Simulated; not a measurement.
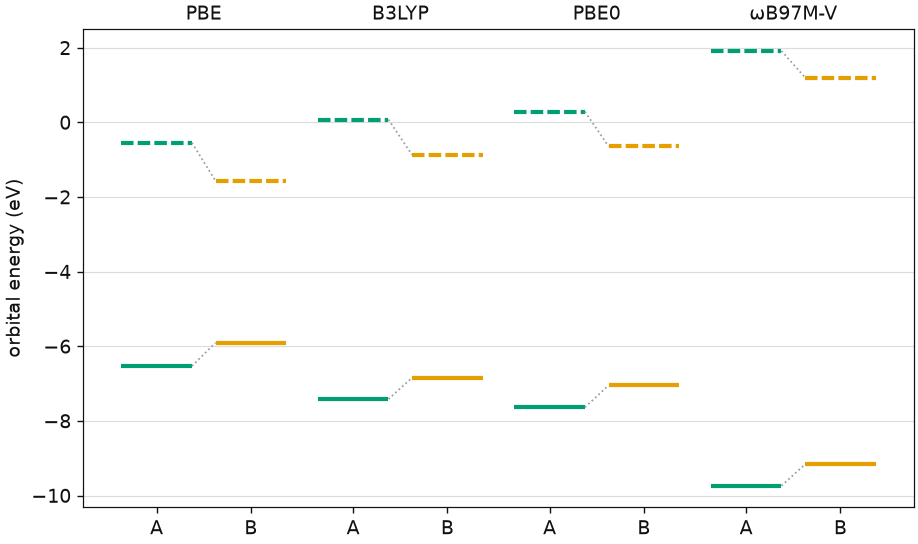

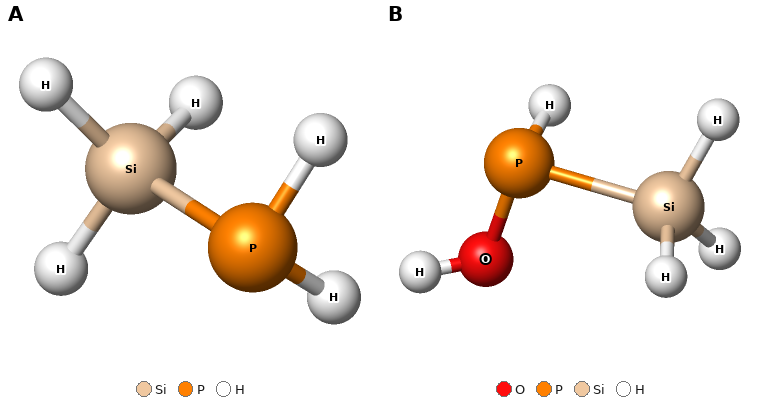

One change: A, SiPH₅ (SMILES [SiH3]P), becomes B, SiPH₅O (SMILES OP[SiH3], trivalent P–OH tautomer). H on P is replaced by OH. HOMO (solid) and LUMO (dashed) computed in def2-TZVPP at PBE0-D4/def2-TZVP geometries, both minima by their frequencies, gas phase. Empty levels above zero depend strongly on the basis.

### What does the change do to HOMO and LUMO?

PBE: the HOMO rises by 0.63 eV, the LUMO falls by 1.02 eV, and the separation goes from 5.98 to 4.34 eV. B3LYP: the HOMO rises by 0.57 eV, the LUMO falls by 0.94 eV, and the separation goes from 7.49 to 5.98 eV. PBE0: the HOMO rises by 0.59 eV, the LUMO falls by 0.93 eV, and the separation goes from 7.92 to 6.41 eV. ωB97M-V: the HOMO rises by 0.57 eV, the LUMO falls by 0.72 eV, and the separation goes from 11.65 to 10.37 eV.

### Do the functionals agree on the effect?

They agree on the direction for both levels; the HOMO shift lies between 0.57 and 0.63 eV and the LUMO shift between −1.02 and −0.72 eV, while the separations themselves differ by up to 6.0 eV between functionals.
